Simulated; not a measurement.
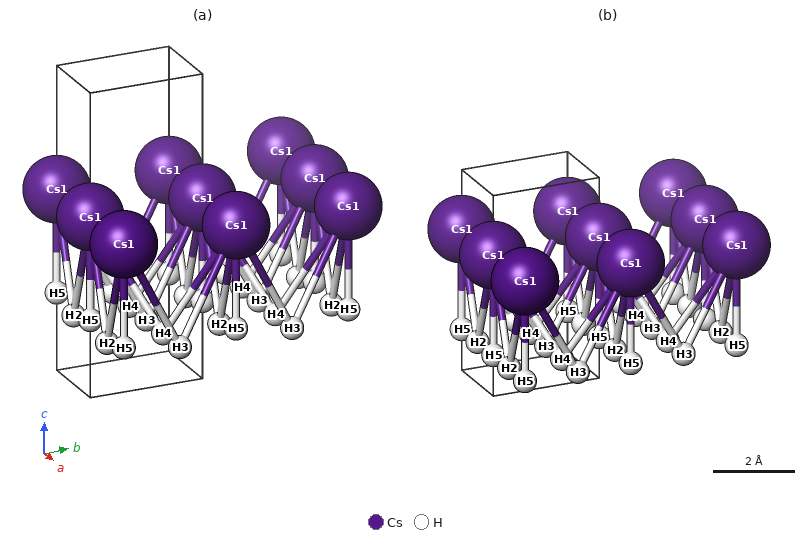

The structure of solid CsH$_{4}$ (a generated structure, set up in P6mm) (coarse preliminary run) before (left) and after (right) a relaxation, at one scale.

Style: ball-and-stick. Shown: the cell of the calculation, repeated 2 × 2 × 1 with one cell outlined, slightly off an axis.

The calculation used DFT PBE, scalar-relativistic, plane waves, PAW.

Input
```yaml
crystal:
  lattice:
    - [3.79935932, 0.0, 0.0]
    - [-1.89967966, 3.29034169, 0.0]
    - [0.0, 0.0, 7.71304806]
  atoms:
    - { symbol: Cs, position: [0.0, 0.0, 0.59398272] }
    - { symbol: H, position: [0.5, 0.0, 0.22521092] }
    - { symbol: H, position: [0.0, 0.5, 0.22521092] }
    - { symbol: H, position: [0.5, 0.5, 0.22521092] }
    - { symbol: H, position: [0.0, 0.0, 0.25480503] }
basis:
  ecutwfc: 420
kpoints:
  mp_grid: { grid: [6, 6, 2] }
hamiltonian:
  xc: pbe
scf:
  occupations: { method: gaussian, width: 0.1 }
  lower_state_search: "off"
output:
  forces: true
  stress: true
  eigenvalues: true
relax:
  adjacent_minimum: "off"
  f_tol: 0.04
  max_steps: 70
  cell: { stress_tol: 0.4 }
```

Launched with:
```bash
dft run input.yaml --threads 1 --pin off --max-ram 2048MiB --backend cpu --events-out ev --progress --plain --runs-dir out
```

> Summarise the run.

The energy falls by 234 meV per atom in 11 accepted moves (13 points after the start). The largest force component goes from 0.68 to 0.015 eV/Å. The pressure goes from −3.69 to −0.07 GPa. The line search rejected the trial step at point 11 of the run, counted from 0. At 1 point the geometry stayed and the basis and grid were re-selected for the new cell (energy shift of 1.0 meV per atom at most each time). Cs1 moves most relative to the cell: 0.56 Å along +c. Largest moves by element: Cs 0.56 Å, H 0.26 Å. Cell: a = b 3.799 → 3.581 Å (−5.7 %), c 7.713 → 5.076 Å (−34.2 %). Volume −41.5 %. Near-neighbour distances that change, for instance: Cs1–H5 5.097 → 2.543 Å, Cs1–H2 5.226 → 3.116 Å, Cs1–H2 (another image) 3.420 → 3.097 Å, Cs1–Cs1 3.799 → 3.581 Å. New near contacts form: Cs1–H2 (5.23 → 3.12 Å), Cs1–H3 (5.23 → 3.12 Å), Cs1–H4 (5.23 → 3.12 Å), Cs1–H5 (5.10 → 2.54 Å). The space group, which depends on the tolerance, stays P6mm (No. 183). Cost: 24 s on 1 thread of Intel(R) Xeon(R) Platinum 8488C (Sapphire Rapids), on a shared host, peak memory 0.39 GiB.

Limits of the set-up: the k-point mesh may be coarse for a cell with partly filled bands.
